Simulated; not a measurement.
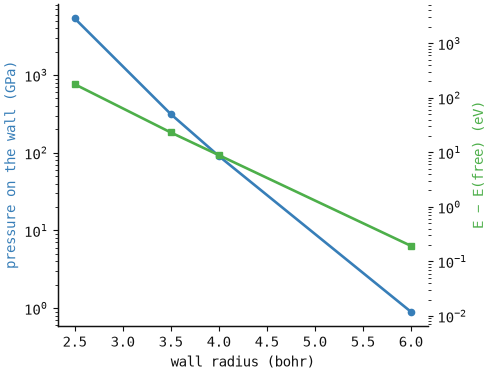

System: Fr⁺ (Z = 87, 86 electrons), configuration [Rn]. It is put inside a hard spherical wall of varying radius. Theory: scalar-relativistic Kohn-Sham, LDA (Slater exchange, Perdew-Wang correlation), spin-polarised, spherical densities, finite nucleus (computed with the in-house radial solver). The plot shows the pressure on the wall (left axis) and the energy above the free species (right axis).

Question: Read the pressure and the energy cost of confinement.

Answer: The pressure grows from 0.90 GPa at 6 bohr through 91 GPa at 4 bohr to 5400 GPa at 2.5 bohr, and the energy above the free species from 0.194 eV through 8.92 eV to 178.0 eV. The pressure is −dE/dV with V = 4πR³/3.

Run times: 9 timed runs behind this needed 0.34 to 0.41 s of wall time each (median 0.38 s), on one thread (processor not recorded).
